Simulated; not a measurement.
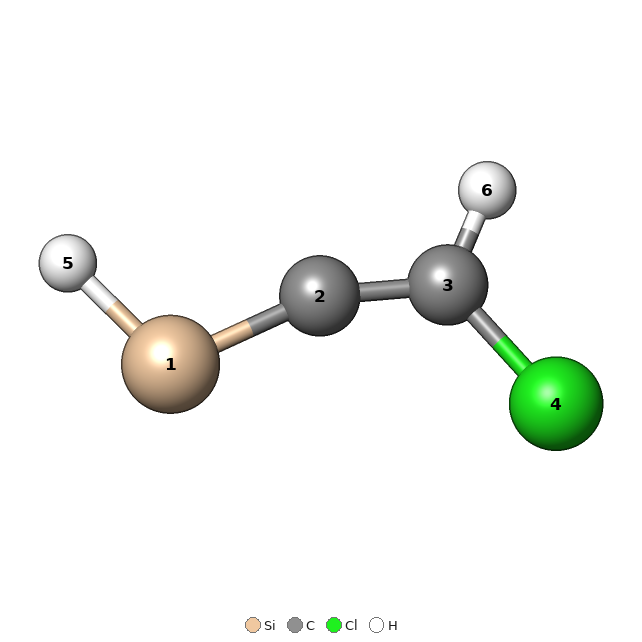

State: charge +1, singlet. The geometry was computed by an optimisation with PBE0-D4/def2-TZVP. No frequency run is at hand to confirm it as a minimum.

Give these bond angles: C2–Si1–H5, Si1–C2–C3, C2–C3–Cl4, C2–C3–H6, Cl4–C3–H6.

```json
{"angle": "C2–Si1–H5", "degrees": "108.8"}
{"angle": "Si1–C2–C3", "degrees": "159.9"}
{"angle": "C2–C3–Cl4", "degrees": "125.7"}
{"angle": "C2–C3–H6", "degrees": "118.1"}
{"angle": "Cl4–C3–H6", "degrees": "116.1"}
```

Time and hardware: the PBE0-D4/def2-TZVP run behind this (6 atoms in its input) took 27 s of wall time on 2 threads of Arm Neoverse V1. The host was shared with other jobs. The program was a development build.
